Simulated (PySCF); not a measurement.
**C6H14P2 (SMILES C=CCP(C)P(C)C): density, localisation and related maps**

| atom | x (Å) | y (Å) | z (Å) |
| --- | --- | --- | --- |
| C | 3.6155 | 0.1103 | -0.5033 |
| C | 2.5250 | 0.6669 | -1.0002 |
| C | 1.2734 | 0.8947 | -0.2301 |
| P | -0.0742 | -0.2509 | -0.8646 |
| C | 0.5920 | -1.8233 | -0.1461 |
| P | -1.5365 | 0.1928 | 0.7195 |
| C | -2.2363 | 1.7383 | -0.0299 |
| C | -2.8563 | -0.9751 | 0.1394 |
| H | 4.4964 | -0.0514 | -1.1008 |
| H | 3.6751 | -0.1966 | 0.5285 |
| H | 2.4914 | 0.9654 | -2.0403 |
| H | 1.4243 | 0.7189 | 0.8379 |
| H | 0.9202 | 1.9187 | -0.3810 |
| H | -0.0592 | -2.6512 | -0.4199 |
| H | 0.6641 | -1.7594 | 0.9389 |
| H | 1.5799 | -2.0013 | -0.5690 |
| H | -1.5587 | 2.5704 | 0.1507 |
| H | -2.3906 | 1.6207 | -1.1015 |
| H | -3.1867 | 1.9576 | 0.4542 |
| H | -2.5723 | -1.9967 | 0.3835 |
| H | -3.0158 | -0.8889 | -0.9343 |
| H | -3.7813 | -0.7405 | 0.6641 |

Geometry: GFN2-xTB.

Method: PBE0/pcSseg-1, SCF density, gas phase, non-relativistic in PySCF.

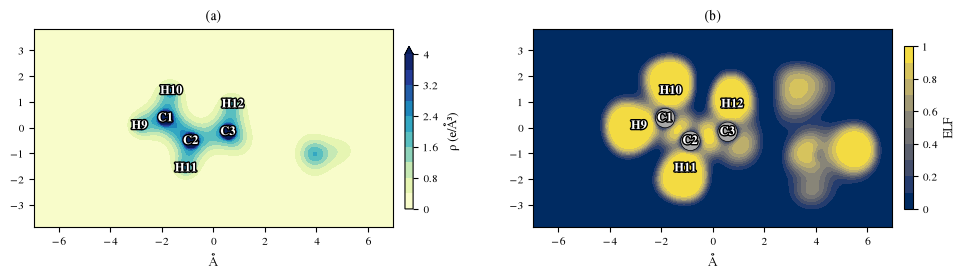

Figure 1. (a) total electron density; (b) ELF on the plane of atoms C2, C1 and H10. Grey discs cover the atomic cores in the ELF map.

### Read the bonding off the picture.

- Atoms in the plane: C and H.
- C–C (1.32 Å): ρ is about 2.3 e/Å³ halfway; the ELF peaks at about 0.90 between the atoms; a multiple bond.
- C–H (1.08 Å): ρ at the midpoint is about 2 e/Å³; the ELF climbs to about 1 towards the hydrogen, as it does in any bond to H (an ordinary covalent bond to hydrogen).
- C–C (1.49 Å): the density is about 1.7 e/Å³ at the midpoint; the ELF peaks at about 0.95 between the atoms; a shared electron pair.

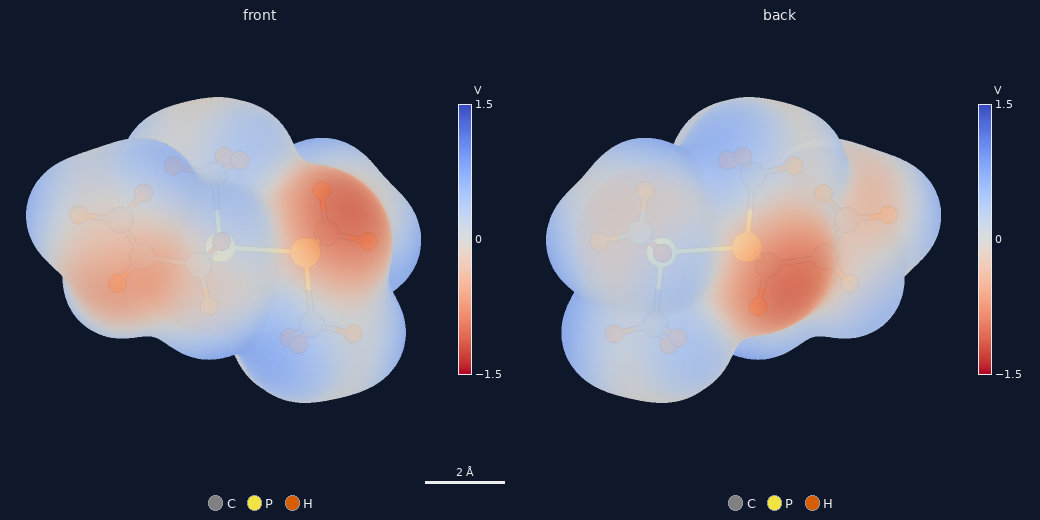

Figure 2. The electrostatic potential painted on the density surface at 0.001 e/bohr³, seen from the front and from behind; red is negative and blue positive.

### Where is the surface potential most negative and most positive?

The most negative region (about −1.0 V) lies over P4 and P6, the most positive (about +0.7 V) over the H atoms.

### How polar is the molecule by this calculation?

Its dipole moment is 0.37 D.

The PBE0/pcSseg-1 NMR shielding run behind this (22 atoms in its input) took 54 s on one thread of Arm Neoverse V1, with a peak memory of 1 GiB. The host was shared, so the time is rough.
